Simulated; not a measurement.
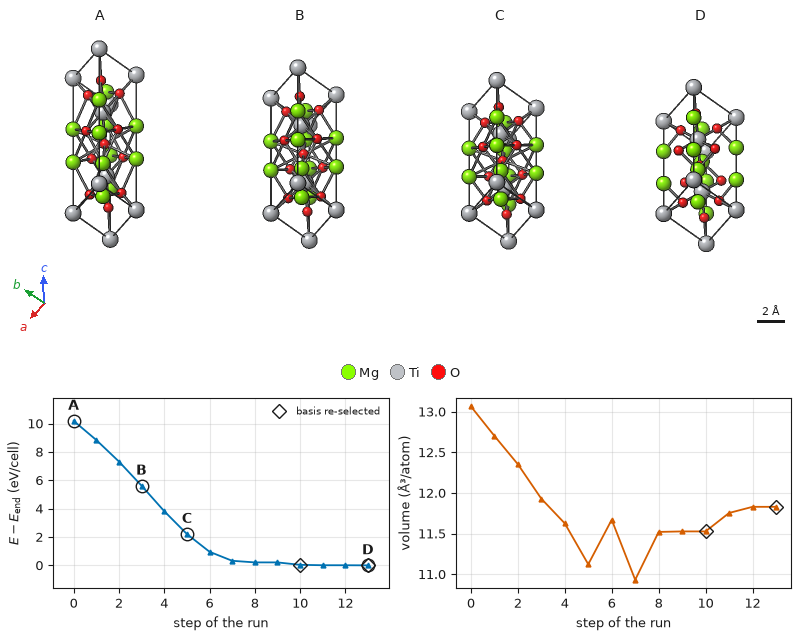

Frames of a relaxation of a crystal of Mg₂TiO₃ (a generated structure, set up in R-3m) (coarse preliminary run), marked on the history of the run. A ball-and-stick model of the conventional cell (3 times the calculation's cell), seen from a free direction. Lengths and directions refer to the drawn axes.

These are results of DFT PBE, scalar-relativistic, plane waves, PAW, not measurements.

Input file:
```yaml
crystal:
  lattice:
    - [2.39495633, 1.38272868, 3.94538098]
    - [-2.39495633, 1.38272868, 3.94538098]
    - [0.0, -2.76545736, 3.94538098]
  atoms:
    - { symbol: Mg, position: [0.37772742, 0.37772742, 0.37772742] }
    - { symbol: Mg, position: [0.62227258, 0.62227258, 0.62227258] }
    - { symbol: Ti, position: [0.0, 0.0, 0.0], spin: 1.0 }
    - { symbol: O, position: [0.0, 0.5, 0.0] }
    - { symbol: O, position: [0.0, 0.0, 0.5] }
    - { symbol: O, position: [0.5, 0.0, 0.0] }
basis:
  ecutwfc: 420
kpoints:
  mp_grid: { grid: [6, 6, 6] }
hamiltonian:
  xc: pbe
scf:
  occupations: { method: gaussian, width: 0.1 }
  lower_state_search: "off"
output:
  forces: true
  stress: true
  eigenvalues: true
  populations: true
magnetization:
  spin_polarized: true
relax:
  adjacent_minimum: "off"
  f_tol: 0.04
  max_steps: 70
  cell: { stress_tol: 0.4 }
```

Command:
```bash
dft run input.yaml --threads 1 --pin off --max-ram 2560MiB --backend cpu --events-out ev --progress --plain --runs-dir out
```

Describe the path.

The energy falls by 10.188 eV per cell of the calculation in 11 accepted moves (13 points after the start). Largest force component: 0.35 eV/Å at the start, 0.0077 eV/Å at the end. The pressure goes from −9.63 to 0.20 GPa. At 2 points the geometry stayed and the basis and grid were re-selected for the new cell (energy shift of 0.171 eV per cell of the calculation at most each time). The largest moves relative to the cell, 0.42 Å, are those of Mg1 and Mg2. Mg1 goes along −c. O and Ti stay in place. Cell: a = b 4.790 → 5.506 Å (+15.0 %), c 11.836 → 8.111 Å (−31.5 %). Volume −9.5 %. Near-neighbour distances that change, for instance: Mg1–Ti3 4.471 → 2.643 Å, Mg1–O4 2.855 → 2.048 Å, Mg1–Ti3 (another image) 2.815 → 3.179 Å, Ti3–O4 2.409 → 2.087 Å. Among the angles between lasting bonds that change: O4–Ti3–O5 59.6° → 82.6°, O4–Ti3–O5 120.4° → 97.4°. The space group stays R-3m (No. 166). The program noted that the starting moments weren't kept. The run may lie on a higher electronic state than the lowest, so the end point isn't shown to be the ground-state structure. Cost: 2.2 min on 1 thread of Intel(R) Xeon(R) 6975P-C (Granite Rapids), on a shared host, peak memory 0.49 GiB. Energy changes below include the shifts from bases selected anew. From step 0 to 3: Mg atoms move most (0.03 Å), volume −8.7 %, energy −4.573 eV per cell of the calculation. From step 3 to 5: Mg atoms move most (0.12 Å), volume −6.8 %, energy −3.403 eV per cell of the calculation. From step 5 to 13: Mg atoms move most (0.28 Å), volume +6.4 %, energy −2.212 eV per cell of the calculation.

| step | E − E(0), meV/atom | largest force component, eV/Å | pressure, GPa | volume, Å³/atom | note |
| --- | --- | --- | --- | --- | --- |
| 0 | 0.00 | 0.3535 | -9.63 | 13.065 |  |
| 1 | -224.86 | 0.4248 | -9.84 | 12.703 |  |
| 2 | -477.79 | 1.2650 | -9.69 | 12.354 |  |
| 3 | -762.16 | 2.1294 | -8.53 | 11.930 |  |
| 4 | -1060.99 | 2.7502 | -6.97 | 11.626 |  |
| 5 | -1329.27 | 2.9645 | -1.18 | 11.123 |  |
| 6 | -1538.07 | 2.4465 | -6.38 | 11.671 |  |
| 7 | -1644.32 | 0.5961 | 7.81 | 10.932 |  |
| 8 | -1663.23 | 0.0019 | 0.21 | 11.521 |  |
| 9 | -1663.30 | 0.0046 | 0.18 | 11.527 |  |
| 10 | -1691.76 | 0.0088 | 3.03 | 11.527 | same geometry, new basis |
| 11 | -1696.52 | 0.0643 | 0.56 | 11.754 |  |
| 12 | -1696.67 | 0.0073 | 0.02 | 11.830 |  |
| 13 | -1697.94 | 0.0077 | 0.20 | 11.830 | same geometry, new basis |
